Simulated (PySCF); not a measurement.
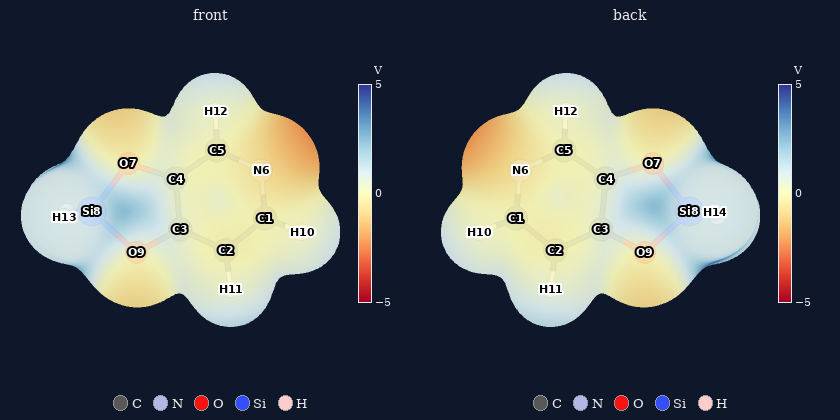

*C5H5NO2Si (SMILES c1cc2c(cn1)O[SiH2]O2). The molecular electrostatic potential painted on the density surface at 0.004 e/bohr³, seen from the front and from behind; red is negative and blue positive.*

Geometry: GFN2-xTB.

Theory: CAM-B3LYP/def2-SVPD, SCF density, gas phase (PySCF 2.14.0).

```yaml
atoms:
  - { symbol: C, position_ang: [-2.2382, -0.3293, -0.2808] }
  - { symbol: C, position_ang: [-1.1340, -1.1541, -0.4897] }
  - { symbol: C, position_ang: [0.0950, -0.6024, -0.2064] }
  - { symbol: C, position_ang: [0.1743, 0.7152, 0.2622] }
  - { symbol: C, position_ang: [-0.9834, 1.4412, 0.4318] }
  - { symbol: N, position_ang: [-2.1695, 0.9100, 0.1590] }
  - { symbol: O, position_ang: [1.4525, 1.1132, 0.4948] }
  - { symbol: Si, position_ang: [2.4951, -0.1244, 0.1377] }
  - { symbol: O, position_ang: [1.3070, -1.1911, -0.3242] }
  - { symbol: H, position_ang: [-3.2359, -0.6938, -0.4812] }
  - { symbol: H, position_ang: [-1.2323, -2.1641, -0.8516] }
  - { symbol: H, position_ang: [-0.9761, 2.4600, 0.7894] }
  - { symbol: H, position_ang: [3.3101, 0.2234, -1.0113] }
  - { symbol: H, position_ang: [3.1350, -0.6043, 1.3483] }
```

Where is the surface potential most negative and most positive?

The most negative region (about −2.2 V) lies over N6, the most positive (about +3.9 V) over Si8. N6 is a likely acceptor of a hydrogen bond.

How polar is the molecule by this calculation?

Its dipole moment is 3.20 D.

Time and hardware: the TDDFT CAM-B3LYP/def2-SVPD run behind this (14 atoms in its input) took 41 s of wall time on one thread of Intel Xeon 6975P-C, with a peak memory of 1 GiB. The host was shared with other jobs, which can slow a run.
